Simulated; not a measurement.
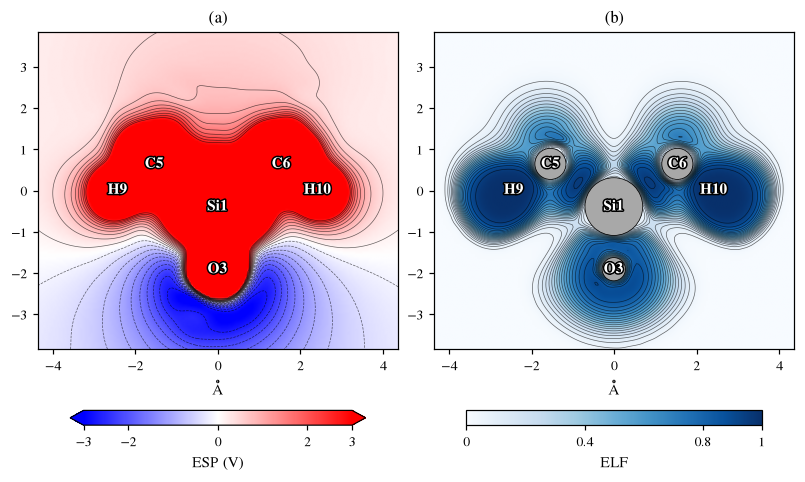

The picture shows: C₂H₆OSi···H₂. (a) electrostatic potential; (b) electron localisation function on the plane of atoms Si1, C6 and H10. Grey discs cover the atomic cores in the ELF map.

The product side of a reaction path; geometry: PBE0-D4/def2-TZVP.

All numbers below come from RKS PBE0-D4/def2-TZVPP.

```json
{"atom": "Si", "x (Å)": "-0.4706", "y (Å)": "-0.5756", "z (Å)": "0.3063"}
{"atom": "H", "x (Å)": "1.2287", "y (Å)": "-0.5930", "z (Å)": "-2.2009"}
{"atom": "O", "x (Å)": "-0.9859", "y (Å)": "-1.9932", "z (Å)": "0.1159"}
{"atom": "H", "x (Å)": "0.8391", "y (Å)": "-1.2134", "z (Å)": "-2.0428"}
{"atom": "C", "x (Å)": "1.0605", "y (Å)": "-0.1508", "z (Å)": "1.2625"}
{"atom": "C", "x (Å)": "-1.3208", "y (Å)": "0.9327", "z (Å)": "-0.3577"}
{"atom": "H", "x (Å)": "1.7479", "y (Å)": "0.4358", "z (Å)": "0.6458"}
{"atom": "H", "x (Å)": "0.8061", "y (Å)": "0.4628", "z (Å)": "2.1323"}
{"atom": "H", "x (Å)": "1.5643", "y (Å)": "-1.0556", "z (Å)": "1.6019"}
{"atom": "H", "x (Å)": "-2.1919", "y (Å)": "0.6527", "z (Å)": "-0.9499"}
{"atom": "H", "x (Å)": "-1.6418", "y (Å)": "1.5799", "z (Å)": "0.4644"}
{"atom": "H", "x (Å)": "-0.6354", "y (Å)": "1.5178", "z (Å)": "-0.9780"}
```

Describe what can be read from this map.

Answer. The section cuts through Si, O, C and H sites. Si–O (1.52 Å): the ELF peaks at about 0.85 between the atoms, as expected for a short, strongly polar bond. C–Si (1.85 Å): the ELF peaks at about 0.95 between the atoms (a covalent bond). C–H (1.09 Å): the ELF climbs to about 1 towards the hydrogen, as it does in any bond to H: a covalent bond by its length. The ELF also peaks beside O3, away from the bonds: lone-pair regions. Outside the dense part of the complex the potential is most negative (−3.0 V) near O3.

A run of the PBE0-D4/def2-TZVPP calculation behind this (12 atoms in its input) needed 3.8 s of wall time on 4 threads of Arm Neoverse N1. Command: `dft run in.yaml --threads 4 --pin off --events-out ev --progress --plain --max-ram 9574MiB`. The host was shared, so the time is rough. The program was a development build.
